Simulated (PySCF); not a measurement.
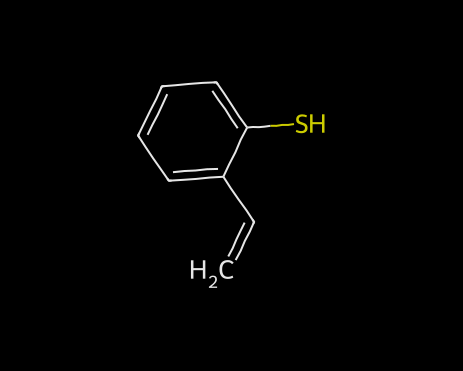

The drawing above gives the connectivity. The computed structure is the end point of a PBE0-D3(BJ)/def2-SVP optimisation. No frequency run is at hand to confirm it as a minimum.

Describe the 3D structure.

The molecule is C8H8S. SMILES: `C=Cc1ccccc1S`. Independent rings (smallest set): 1 of 6 members, 1 of them aromatic. Among its groups: alkene, thiol. The point group is C1. Coordination: 8 C trigonal planar; 1 S bent.

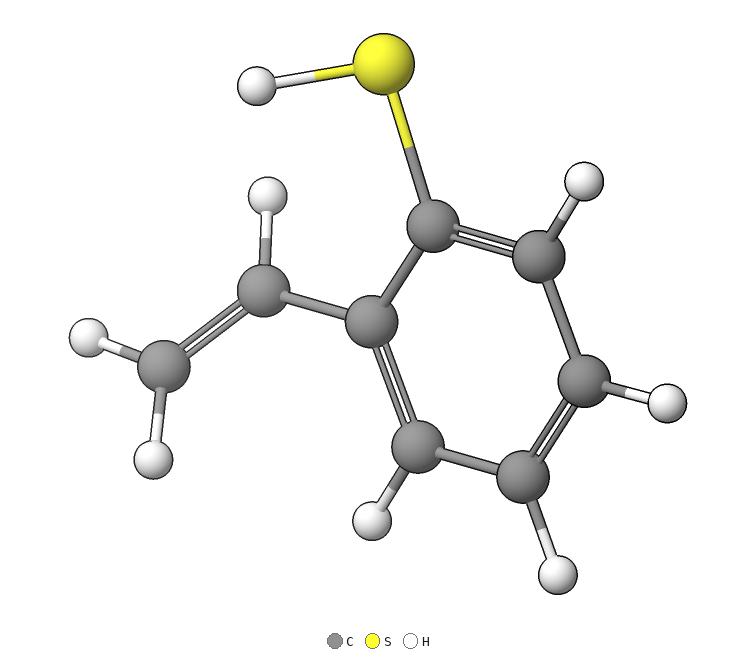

Cost: the PBE0-D3(BJ)/def2-SVP geometry optimisation behind this (17 atoms in its input) needed 4.4 min of wall time on one thread (processor not recorded).
